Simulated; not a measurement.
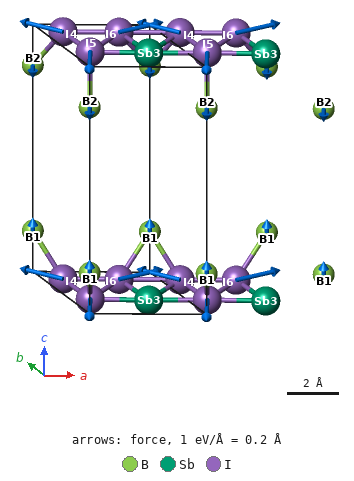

Starting geometry of solid B2SbI3 (a generated structure, set up in P-6m2) (coarse preliminary run) with the computed forces as blue arrows. A ball-and-stick model of the cell of the calculation, repeated 2 × 1 × 1 with one cell outlined, seen from a free direction.

Level of theory: DFT PBE, scalar-relativistic, plane waves, PAW. Settings: plane-wave cutoff 420 eV; k-point mesh 6 × 6 × 2; occupations gaussian; smearing width 0.1 eV; no spin polarisation; cell and atoms relaxed; force threshold 0.04 eV/Å; at most 70 steps.

What follows when this structure is relaxed?

Answer. It isn't relaxed: the largest force vector, on I atoms, is 10.18 eV/Å. The final displacements follow the starting forces only in part (cosine between the two patterns 0.48). After 34 accepted moves (40 points after the start) the energy has fallen by 46.960 eV per cell of the calculation. The largest force component goes from 10 to 0.014 eV/Å. Pressure: 86.24 GPa at the start and 0.04 GPa at the end. The line search rejected the trial steps at points 21, 24, 31 of the run, counted from 0. The SCF was repeated 3 times at an unchanged geometry on a basis and grid sized afresh for the cell, which shifted the energy by 1.772 eV per cell of the calculation at most. The largest moves relative to the cell, 0.41 Å, are those of B1 and B2. B1 goes along +c. By element the largest moves are B 0.41 Å, I 0.09 Å. Sb stays in place. Cell: a = b 4.679 → 7.323 Å (+56.5 %), c 10.843 → 3.717 Å (−65.7 %). Volume −16.0 %. Some distances before and after: B1–B2 7.266 → 1.676 Å, B1–B2 (another image) 3.577 → 2.041 Å, I4–I5 2.242 → 3.669 Å, Sb3–I4 2.340 → 3.662 Å. New near contacts form: B1–B2 (7.27 → 1.68 Å). Near contacts open: I4–I5 (2.24 → 3.67 Å), I4–I5 (2.44 → 3.65 Å), I4–I6 (2.24 → 3.67 Å), I4–I6 (2.44 → 3.65 Å). Bond angles that change, for instance: I4–B1–I5 64.7° → 102.5°. The space group stays P-6m2 (No. 187).

The PBE cell relaxation behind this (6 atoms in its input) needed 7.8 min of wall time on one thread of Intel Xeon at 2.7 GHz, with a peak memory of 0.49 GiB. Command: `dft run input.yaml --threads 1 --pin off --max-ram 2560MiB --backend cpu --events-out ev --progress --plain --runs-dir out`. The host was shared, so the time is rough. The program was a development build.
